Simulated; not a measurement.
# The perfect (9,0) GaN nanotube

Aim: is the (9,0) GaN nanotube a metal or a semiconductor?

Calculated with an electronic-structure code; DFT PBE, plane waves, PAW; relaxation of a wire's period, in the first sound run; inputs show where later runs differ.

## 1. The structure

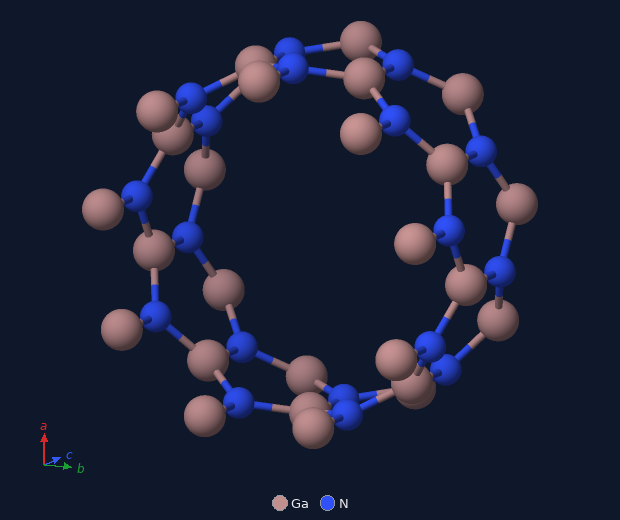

The starting structure, seen at a slant to the c axis (gallium pink, nitrogen blue). Some periodic images of atoms are drawn too.

The cell holds 36 atoms: 18 Ga and 18 N. Cell: a = 15.980 Å, b = 15.840 Å, c = 5.550 Å, α = 90.0°, β = 90.0°, γ = 90.0°. Vacuum lies along a and b. The structure's axis is c.

As a file:

```xyz
36
Lattice="15.9800 0.0000 0.0000 0.0000 15.8400 0.0000 0.0000 0.0000 5.5500" Properties=species:S:1:pos:R:3
Ga    3.6768    9.4899    0.0000
Ga    3.6768    6.3503    0.0000
Ga    5.6949   11.8950    0.0000
Ga    5.6949    3.9452    0.0000
Ga    8.7868   12.4402    0.0000
Ga    8.7868    3.4000    0.0000
Ga   11.5058   10.8704    0.0000
Ga   11.5058    4.9698    0.0000
Ga   12.5796    7.9201    0.0000
N     3.6768    9.4899    1.8500
N     3.6768    6.3503    1.8500
N     5.6949   11.8950    1.8500
N     5.6949    3.9452    1.8500
N     8.7868   12.4402    1.8500
N     8.7868    3.4000    1.8500
N    11.5058   10.8704    1.8500
N    11.5058    4.9698    1.8500
N    12.5796    7.9201    1.8500
Ga    3.4000    7.9201    2.7750
Ga    4.4738   10.8704    2.7750
Ga    4.4738    4.9698    2.7750
Ga    7.1928   12.4402    2.7750
Ga    7.1928    3.4000    2.7750
Ga   10.2847   11.8950    2.7750
Ga   10.2847    3.9452    2.7750
Ga   12.3028    9.4899    2.7750
Ga   12.3028    6.3503    2.7750
N     3.4000    7.9201    4.6250
N     4.4738   10.8704    4.6250
N     4.4738    4.9698    4.6250
N     7.1928   12.4402    4.6250
N     7.1928    3.4000    4.6250
N    10.2847   11.8950    4.6250
N    10.2847    3.9452    4.6250
N    12.3028    9.4899    4.6250
N    12.3028    6.3503    4.6250
```

## 2. The relaxed wire

Band widths follow the bond lengths, so the wire is relaxed first. The atoms and the third cell vector are free; the box across stays fixed as vacuum. A Fermi-Dirac smearing is set since the result may be a metal. The pressure printed is a third of the stress's trace over the whole box, vacuum included; only the stress along the axis is relaxed.

input.yaml

```yaml
crystal:
  lattice:
    - [15.98, 0.0, 0.0]
    - [0.0, 15.84, 0.0]
    - [0.0, 0.0, 5.55]
  atoms:
    - { symbol: Ga, position: [0.230087584, 0.599109343, 0.0] }
    - { symbol: Ga, position: [0.230087584, 0.400901197, 0.0] }
    - { symbol: Ga, position: [0.356377129, 0.750945592, 0.0] }
    - { symbol: Ga, position: [0.356377129, 0.249064948, 0.0] }
    - { symbol: Ga, position: [0.549863938, 0.785364076, 0.0] }
    - { symbol: Ga, position: [0.549863938, 0.214646465, 0.0] }
    - { symbol: Ga, position: [0.720013382, 0.686260003, 0.0] }
    - { symbol: Ga, position: [0.720013382, 0.313750538, 0.0] }
    - { symbol: Ga, position: [0.787210645, 0.50000527, 0.0] }
    - { symbol: "N", position: [0.230087584, 0.599109343, 0.333333333] }
    - { symbol: "N", position: [0.230087584, 0.400901197, 0.333333333] }
    - { symbol: "N", position: [0.356377129, 0.750945592, 0.333333333] }
    - { symbol: "N", position: [0.356377129, 0.249064948, 0.333333333] }
    - { symbol: "N", position: [0.549863938, 0.785364076, 0.333333333] }
    - { symbol: "N", position: [0.549863938, 0.214646465, 0.333333333] }
    - { symbol: "N", position: [0.720013382, 0.686260003, 0.333333333] }
    - { symbol: "N", position: [0.720013382, 0.313750538, 0.333333333] }
    - { symbol: "N", position: [0.787210645, 0.50000527, 0.333333333] }
    - { symbol: Ga, position: [0.212765957, 0.50000527, 0.5] }
    - { symbol: Ga, position: [0.279963221, 0.686260003, 0.5] }
    - { symbol: Ga, position: [0.279963221, 0.313750538, 0.5] }
    - { symbol: Ga, position: [0.450112665, 0.785364076, 0.5] }
    - { symbol: Ga, position: [0.450112665, 0.214646465, 0.5] }
    - { symbol: Ga, position: [0.643599473, 0.750945592, 0.5] }
    - { symbol: Ga, position: [0.643599473, 0.249064948, 0.5] }
    - { symbol: Ga, position: [0.769889018, 0.599109343, 0.5] }
    - { symbol: Ga, position: [0.769889018, 0.400901197, 0.5] }
    - { symbol: "N", position: [0.212765957, 0.50000527, 0.833333333] }
    - { symbol: "N", position: [0.279963221, 0.686260003, 0.833333333] }
    - { symbol: "N", position: [0.279963221, 0.313750538, 0.833333333] }
    - { symbol: "N", position: [0.450112665, 0.785364076, 0.833333333] }
    - { symbol: "N", position: [0.450112665, 0.214646465, 0.833333333] }
    - { symbol: "N", position: [0.643599473, 0.750945592, 0.833333333] }
    - { symbol: "N", position: [0.643599473, 0.249064948, 0.833333333] }
    - { symbol: "N", position: [0.769889018, 0.599109343, 0.833333333] }
    - { symbol: "N", position: [0.769889018, 0.400901197, 0.833333333] }
kpoints:
  mp_grid: { grid: [1, 1, 15] }
scf:
  occupations: { method: fermi_dirac, width: 0.05 }
hamiltonian:
  xc: pbe
relax:
  cell: { fix: [a, b, alpha, beta, gamma] }
  max_steps: 45
  f_tol: 0.03
```

Command:

```
> dft run input.yaml --threads 4 --pin off --max-ram 16384MiB --backend cpu --events-out ev --progress --plain --runs-dir out
```

Numbers of over 12 decimals in the logs are rounded to 6 here.

The log of the run:

```text
Engine: dft, aarch64-unknown-linux-gnu
Pseudopotentials: kind: paw
Pseudopotential: Ga, paw, valence charge 13, recommended cutoff 420 eV (normal), Ga.paw
Pseudopotential: N, paw, valence charge 5, recommended cutoff 420 eV (normal), N.paw
Functional definition: PBE
  parameter kappa = 0.804
  parameter beta = 0.066725
  exchange = pbe_x(kappa = kappa, mu = beta*pi^2/3)
  correlation = pbe_c(beta = beta)
Crystal: 36 atoms, lattice volume = 1404.834 Å³
Basis set: ecut = 420 eV, 27503 PW (Γ), exchange–correlation on 216×216×80 points (8 copies of the dense FFT grid, shifted against one another)
Bands: 198, of which v1, the nominal top of the filled ones, is band 162 counted from 1 (161 counted from 0)
Symmetry: 4 space group operations
Space group: Pmc21 (ITA 26), of the structure as read, at distance tolerance 1.1e-4 Å
k-points: 8 of 15 (time reversal used)
Non-local potential: Ga, projectors of the file, l = 0: 2, l = 1: 2, l = 2: 3, l = 3: 1
Non-local potential: N, projectors of the file, l = 0: 2, l = 1: 2, l = 2: 1
PAW form: soft (Blöchl's): semilocal exchange-correlation on the pseudo side does not see the compensation charge
PAW one-centre angular grid: Ga, 590 points (default); XC on 64 Gauss nodes
PAW one-centre angular grid: N, 110 points (default); XC on 64 Gauss nodes
Initial density: superposition of atomic densities (neutral atoms: chi_scale 0, normalization atom), corrected by the library's trained network
Initial wavefunctions: pseudopotential atomic-orbital guess
Functional: x = pbe(κ = 0.804, μ = 0.219515), c = pbe(β = 0.066725)
SCF iter   1: F=—  HF=-75007.367196 eV  |F-HF|=—  |Δ(HF+E_count)|=         —  Δρ=2.03e-3  dr2=4.00e-2  ethr=1.77e-3  ⟨swp⟩=6.0  Hψ=6651  notcnv=0  defer=50
preconditioner: auto → Resta (q_TF=auto, 2.137 Å⁻¹)  ε∞=2.5  [insulator: Δε(μ)=1.882 eV  Ē_g=14.766 eV  σ=0.050 eV  W_gap=1.00  n_scr=234 (ndim 8)  ℏωp=17.8 eV  f_vac=0.593  D(μ)=0.00/eV (n_scr^D=0)  ε∞_Penn≈2.5  vacuum switching on, ρ_ref=1.6e-2 e/Å³]
SCF iter   2: F=—  HF=-75007.382519 eV  |F-HF|=—  |Δ(HF+E_count)|=   1.53e-2  Δρ=8.70e-4  dr2=5.97e-3  ethr=1.24e-5  ⟨swp⟩=2.0  Hψ=2303  notcnv=0  defer=243
SCF iter   3: F=—  HF=-75007.389509 eV  |F-HF|=—  |Δ(HF+E_count)|=   6.99e-3  Δρ=4.13e-4  dr2=1.46e-3  ethr=1.84e-6  ⟨swp⟩=2.0  Hψ=1801  notcnv=0  defer=243
SCF iter   4: F=—  HF=-75007.390985 eV  |F-HF|=—  |Δ(HF+E_count)|=   1.48e-3  Δρ=7.74e-5  dr2=5.86e-5  ethr=4.52e-7  ⟨swp⟩=2.0  Hψ=2663  notcnv=0  defer=243
SCF iter   5: F=—  HF=-75007.391126 eV  |F-HF|=—  |Δ(HF+E_count)|=   1.41e-4  Δρ=2.83e-5  dr2=8.29e-6  ethr=1.81e-8  ⟨swp⟩=2.0  Hψ=2635  notcnv=0  defer=243
SCF iter   6: F=—  HF=-75007.391135 eV  |F-HF|=—  |Δ(HF+E_count)|=   9.00e-6  Δρ=8.38e-6  dr2=1.03e-6  ethr=2.56e-9  ⟨swp⟩=2.0  Hψ=2635  notcnv=0  defer=243
SCF iter   7: F=—  HF=-75007.391136 eV  |F-HF|=—  |Δ(HF+E_count)|=   1.07e-6  Δρ=3.51e-6  dr2=1.99e-7  ethr=3.19e-10  ⟨swp⟩=2.0  Hψ=2635  notcnv=0  defer=243
SCF iter   8: F=-75007.391136 eV  HF=-75007.391136 eV  |F-HF|=1.41e-8  |Δ(HF+E_count)|=   2.14e-9  Δρ=1.35e-6  dr2=2.04e-8  ethr=3.09e-11  ⟨swp⟩=4.0  Hψ=4677  notcnv=0
SCF 1 converged in 8 iterations: F = -75007.391136 eV  dr2 = 2.04e-8
  greatest PAW one-centre occupation: 0.996 electrons in one spin orbital (limit 2), on the Ga atom at site 4 (counted from 0), in its partial waves of l = 2
relax step   1: F+E_penalty+E_count = -75007.39113640 eV  Δ(F+E_penalty+E_count) = +0.000e0 eV  max|allowed force component| = 5.446e-1 eV/Å  Δτ_max = 0.0000 Å  P = +1.009 GPa  Ω = 1404.834 Å³  fix = [a, b, alpha, beta, gamma]  reactions: a +1.151, b +1.152 GPa  (8 SCF iters, dr2 threshold 1.00e-7 eV, accepted)
Crystal: 36 atoms, lattice volume = 1403.156 Å³
Basis set: ecut = 420 eV, 27447 PW (Γ), exchange–correlation on 216×216×80 points (8 copies of the dense FFT grid, shifted against one another)
Initial density: handed on by an earlier stage of this run
Initial wavefunctions: those handed on with the density
iter 1 solved again at ethr=4.31e-4 eV; its pass at ethr=3.10e-3 eV (dr2=1.40e0 eV) is discarded
SCF iter   1: F=—  HF=-75008.380189 eV  |F-HF|=—  |Δ(HF+E_count)|=         —  Δρ=6.41e-3  dr2=1.44e0  ethr=4.31e-4  ⟨swp⟩=4.8  Hψ=6309  notcnv=0  defer=1
preconditioner: auto → Resta (q_TF=auto, 2.137 Å⁻¹)  ε∞=2.5  [insulator: Δε(μ)=1.955 eV  Ē_g=14.735 eV  σ=0.050 eV  W_gap=1.00  n_scr=234 (ndim 8)  ℏωp=17.8 eV  f_vac=0.591  D(μ)=0.00/eV (n_scr^D=0)  ε∞_Penn≈2.5  vacuum switching on, ρ_ref=1.6e-2 e/Å³]
SCF iter   2: F=—  HF=-75007.985944 eV  |F-HF|=—  |Δ(HF+E_count)|=   3.94e-1  Δρ=2.48e-3  dr2=7.54e-2  ethr=4.31e-4  ⟨swp⟩=4.1  Hψ=2786  notcnv=0  defer=33
SCF iter   3: F=—  HF=-75007.965816 eV  |F-HF|=—  |Δ(HF+E_count)|=   2.01e-2  Δρ=7.90e-4  dr2=4.73e-3  ethr=2.33e-5  ⟨swp⟩=2.0  Hψ=2369  notcnv=0  defer=39
SCF iter   4: F=—  HF=-75007.965429 eV  |F-HF|=—  |Δ(HF+E_count)|=   3.88e-4  Δρ=2.22e-4  dr2=5.55e-4  ethr=1.46e-6  ⟨swp⟩=2.0  Hψ=2677  notcnv=0  defer=39
SCF iter   5: F=—  HF=-75007.965413 eV  |F-HF|=—  |Δ(HF+E_count)|=   1.60e-5  Δρ=8.63e-5  dr2=6.76e-5  ethr=1.71e-7  ⟨swp⟩=2.0  Hψ=2823  notcnv=0  defer=53
SCF iter   6: F=—  HF=-75007.965428 eV  |F-HF|=—  |Δ(HF+E_count)|=   1.51e-5  Δρ=2.07e-5  dr2=7.07e-6  ethr=2.09e-8  ⟨swp⟩=2.5  Hψ=2334  notcnv=0  defer=53
SCF iter   7: F=-75007.965427 eV  HF=-75007.965427 eV  |F-HF|=4.72e-7  |Δ(HF+E_count)|=   2.77e-7  Δρ=7.12e-6  dr2=1.13e-6  ethr=1.11e-9  ⟨swp⟩=4.0  Hψ=5352  notcnv=0
SCF 2 converged in 7 iterations: F = -75007.965427 eV  dr2 = 1.13e-6
  greatest PAW one-centre occupation: 0.996 electrons in one spin orbital (limit 2), on the Ga atom at site 18 (counted from 0), in its partial waves of l = 2
relax step   2: F+E_penalty+E_count = -75007.96542701 eV  Δ(F+E_penalty+E_count) = -5.743e-1 eV  max|allowed force component| = 1.239e-1 eV/Å  Δτ_max = 0.0925 Å  P = +0.392 GPa  Ω = 1403.156 Å³  energy of the carried Pulay correction = +1.453e-3 eV  fix = [a, b, alpha, beta, gamma]  reactions: a +0.472, b +0.473 GPa  (7 SCF iters, dr2 threshold 3.60e-6 eV, accepted)
Crystal: 36 atoms, lattice volume = 1401.811 Å³
Basis set: ecut = 420 eV, 27415 PW (Γ), exchange–correlation on 216×216×80 points (8 copies of the dense FFT grid, shifted against one another)
iter 1 solved again at ethr=7.75e-5 eV; its pass at ethr=3.10e-3 eV (dr2=2.51e-1 eV) is discarded
SCF iter   1: F=—  HF=-75008.072192 eV  |F-HF|=—  |Δ(HF+E_count)|=         —  Δρ=3.61e-3  dr2=2.67e-1  ethr=7.75e-5  ⟨swp⟩=3.0  Hψ=5258  notcnv=0
[...]
iter 1 solved again at ethr=4.70e-8 eV; its pass at ethr=3.10e-3 eV (dr2=1.52e-4 eV) is discarded
SCF iter   1: F=—  HF=-75008.001039 eV  |F-HF|=—  |Δ(HF+E_count)|=         —  Δρ=9.01e-6  dr2=1.56e-7  ethr=4.70e-8  ⟨swp⟩=4.0  Hψ=11991  notcnv=0
preconditioner: auto → Resta (q_TF=auto, 2.137 Å⁻¹)  ε∞=2.5  [insulator: Δε(μ)=1.954 eV  Ē_g=14.752 eV  σ=0.050 eV  W_gap=1.00  n_scr=234 (ndim 8)  ℏωp=17.9 eV  f_vac=0.589  D(μ)=0.00/eV (n_scr^D=0)  ε∞_Penn≈2.5  vacuum switching on, ρ_ref=1.6e-2 e/Å³]
SCF iter   2: F=—  HF=-75008.001039 eV  |F-HF|=—  |Δ(HF+E_count)|=   1.64e-7  Δρ=4.68e-6  dr2=6.05e-8  ethr=4.82e-11  ⟨swp⟩=3.0  Hψ=3709  notcnv=0
SCF iter   3: F=—  HF=-75008.001039 eV  |F-HF|=—  |Δ(HF+E_count)|=   1.45e-7  Δρ=1.72e-6  dr2=9.53e-9  ethr=1.87e-11  ⟨swp⟩=2.0  Hψ=2752  notcnv=0
SCF iter   4: F=—  HF=-75008.001039 eV  |F-HF|=—  |Δ(HF+E_count)|=   2.03e-8  Δρ=2.54e-7  dr2=8.19e-10  ethr=2.94e-12  ⟨swp⟩=2.0  Hψ=2880  notcnv=0
SCF iter   5: F=-75008.001039 eV  HF=-75008.001039 eV  |F-HF|=5.82e-11  |Δ(HF+E_count)|=  2.91e-11  Δρ=1.04e-7  dr2=1.31e-10  ethr=1.00e-12  ⟨swp⟩=4.1  Hψ=4992  notcnv=0
SCF 5 converged in 5 iterations: F = -75008.001039 eV  dr2 = 1.31e-10
relax step   5: F+E_penalty+E_count = -75008.00103912 eV  Δ(F+E_penalty+E_count) = +2.713e-3 eV  max|allowed force component| = 4.786e-3 eV/Å  Δτ_max = 0.0000 Å  P = +0.003 GPa  Ω = 1401.254 Å³  fix = [a, b, alpha, beta, gamma]  reactions: a +0.001, b +0.003 GPa  stress off target by 5.74e-3 GPa on what of the cell is left free  SCF on the basis re-selected at this cell (its energy is not comparable with the rows above)  (5 SCF iters)
basis re-selected at this cell: Δ(F+E_penalty+E_count) = +2.713e-3 eV, ΔP = -0.003 GPa vs the last step (what re-selecting the basis moved, of the pressure what is left beyond the Pulay correction that the steps carried, after the strain that the cell walked since its last selection, with what the two solves' SCF thresholds leave and, on support functions, any second-order correction that the steps lacked; it is no m [...]
SCF converged after 5 iterations
Free energy (F): -75008.001039 eV
Harris-Foulkes:  -75008.001039 eV  (|F-HF|=5.82e-11)
Internal energy: -75008.001039 eV  (E = F + TS)
E sigma→0 (E₀):  -75008.001039 eV
Fermi energy:    -0.052783 eV
--- Per-component energies (eV) ---
  E_band       = -3495.748126
  E_kinetic    = 4397.870577
  E_local      = -110083.984857  (includes V_loc(G=0)·N_el)
  E_nonlocal   = 8512.086660
  E_hartree    = 51936.596522
  E_xc         = -2298.519876
  E_vxc        = -2383.628034  (∫ρ·V_xc dr)
  E_paw        = -38129.971283  (= ΣΔE_a)
  E_vpaw       = -7811.285099  (= ΣTr[D̂ρ^β])
  E_aug_tail   = -0.000731  (compensation charges beyond the density's cutoff)
  E_ewald      = 10657.921948
  E_smearing   = -0.000000  (= −TS)
  E_closure    = -0.000000  (closes the sum)
  Σ components = -75008.001039   (vs F -75008.001039, Δ=0.00e0)
--- Forces (eV/Å), atoms counted from 1 ---
  atom   1  Ga    -0.00321714     0.00122811    -0.00457572
  atom   2  Ga    -0.00321714    -0.00122811    -0.00457572
  atom   3  Ga    -0.00173369     0.00301061    -0.00473142
  atom   4  Ga    -0.00173369    -0.00301061    -0.00473142
  atom   5  Ga     0.00053643     0.00326597    -0.00476538
  atom   6  Ga     0.00053643    -0.00326597    -0.00476538
  atom   7  Ga     0.00280854     0.00230111    -0.00469830
  atom   8  Ga     0.00280854    -0.00230111    -0.00469830
  atom   9  Ga     0.00311168     0.00000000    -0.00440576
  atom  10  N      0.00193304    -0.00051734     0.00453087
  atom  11  N      0.00193304     0.00051734     0.00453087
  atom  12  N      0.00135312    -0.00211221     0.00475638
  atom  13  N      0.00135312     0.00211221     0.00475638
  atom  14  N     -0.00048524    -0.00258771     0.00478571
  atom  15  N     -0.00048524     0.00258771     0.00478571
  atom  16  N     -0.00195929    -0.00138623     0.00468149
  atom  17  N     -0.00195929     0.00138623     0.00468149
  atom  18  N     -0.00161425     0.00000000     0.00443916
  atom  19  Ga    -0.00311168     0.00000000    -0.00440576
  atom  20  Ga    -0.00280854     0.00230111    -0.00469830
  atom  21  Ga    -0.00280854    -0.00230111    -0.00469830
  atom  22  Ga    -0.00053643     0.00326597    -0.00476538
  atom  23  Ga    -0.00053643    -0.00326597    -0.00476538
  atom  24  Ga     0.00173369     0.00301061    -0.00473142
  atom  25  Ga     0.00173369    -0.00301061    -0.00473142
  atom  26  Ga     0.00321714     0.00122811    -0.00457572
  atom  27  Ga     0.00321714    -0.00122811    -0.00457572
  atom  28  N      0.00161425     0.00000000     0.00443916
  atom  29  N      0.00195929    -0.00138623     0.00468149
  atom  30  N      0.00195929     0.00138623     0.00468149
  atom  31  N      0.00048524    -0.00258771     0.00478571
  atom  32  N      0.00048524     0.00258771     0.00478571
  atom  33  N     -0.00135312    -0.00211221     0.00475638
  atom  34  N     -0.00135312     0.00211221     0.00475638
  atom  35  N     -0.00193304    -0.00051734     0.00453087
  atom  36  N     -0.00193304     0.00051734     0.00453087
  max |Σ_I F_I| component: 1.33e-6 eV/Å
--- Stress (GPa, compression-positive) ---
        0.001487      -0.000000       0.000000
       -0.000000       0.003269      -0.000000
        0.000000      -0.000000       0.005740
  P = ⅓ Tr σ = 0.0035 GPa (0.035 kbar)
--- Relaxed structure (4 steps of the walk, 4 accepted, 1 SCFs on fresh bases) ---
  F+E_penalty+E_count = -75008.00103912 eV   max|allowed force component| = 4.786e-3 eV/Å   (the final SCF, on the basis selected at the relaxed cell)
  cell:  # Å, volume = 1401.2540 Å³
    - [15.98, 0.0, 0.0]
    - [0.0, 15.84, 0.0]
    - [0.0, 0.0, 5.535858]
  atoms:
    - { symbol: Ga, position: [0.229476, 0.599273, -0.0007082] }
    - { symbol: Ga, position: [0.229476, 0.400727, -0.0007082] }
    - { symbol: Ga, position: [0.356102, 0.751294, -0.000713542] }
    - { symbol: Ga, position: [0.356102, 0.248706, -0.000713542] }
    - { symbol: Ga, position: [0.549955, 0.785734, -0.000717492] }
    - { symbol: Ga, position: [0.549955, 0.214266, -0.000717492] }
    - { symbol: Ga, position: [0.720465, 0.686541, -0.000711552] }
    - { symbol: Ga, position: [0.720465, 0.313459, -0.000711552] }
    - { symbol: Ga, position: [0.787905, 0.500000, -0.000709983] }
    - { symbol: N, position: [0.222251, 0.601932, 0.334051] }
    - { symbol: N, position: [0.222251, 0.398068, 0.334051] }
    - { symbol: N, position: [0.352260, 0.758018, 0.334044] }
    - { symbol: N, position: [0.352260, 0.241982, 0.334044] }
    - { symbol: N, position: [0.551286, 0.793362, 0.334037] }
    - { symbol: N, position: [0.551286, 0.206638, 0.334037] }
    - { symbol: N, position: [0.726356, 0.691533, 0.334046] }
    - { symbol: N, position: [0.726356, 0.308467, 0.334046] }
    - { symbol: N, position: [0.795602, 0.500000, 0.334058] }
    - { symbol: Ga, position: [0.212072, 0.500000, 0.499290] }
    - { symbol: Ga, position: [0.279512, 0.686541, 0.499288] }
    - { symbol: Ga, position: [0.279512, 0.313459, 0.499288] }
    - { symbol: Ga, position: [0.450022, 0.785734, 0.499283] }
    - { symbol: Ga, position: [0.450022, 0.214266, 0.499283] }
    - { symbol: Ga, position: [0.643875, 0.751294, 0.499286] }
    - { symbol: Ga, position: [0.643875, 0.248706, 0.499286] }
    - { symbol: Ga, position: [0.770500, 0.599273, 0.499292] }
    - { symbol: Ga, position: [0.770500, 0.400727, 0.499292] }
    - { symbol: N, position: [0.204375, 0.500000, 0.834058] }
    - { symbol: N, position: [0.273620, 0.691533, 0.834046] }
    - { symbol: N, position: [0.273620, 0.308467, 0.834046] }
    - { symbol: N, position: [0.448691, 0.793362, 0.834037] }
    - { symbol: N, position: [0.448691, 0.206638, 0.834037] }
    - { symbol: N, position: [0.647717, 0.758018, 0.834044] }
    - { symbol: N, position: [0.647717, 0.241982, 0.834044] }
    - { symbol: N, position: [0.777726, 0.601932, 0.834051] }
    - { symbol: N, position: [0.777726, 0.398068, 0.834051] }
```

Elapsed: 6.8 min, on 4 threads of Arm Neoverse V1, shared host; peak memory 5.1 GiB; 26 min of CPU time.

[end of part 1 of 4]

[Logs are printed without paths, hosts, clocks, repeated set-up lines and the standing remarks that a program may print on its own settings, such as how far it seeks lower states.]

[Hosts, paths, dates, database ids (printed as entryN), source tags and the programs' standing remarks are cut or masked in the printed files.]
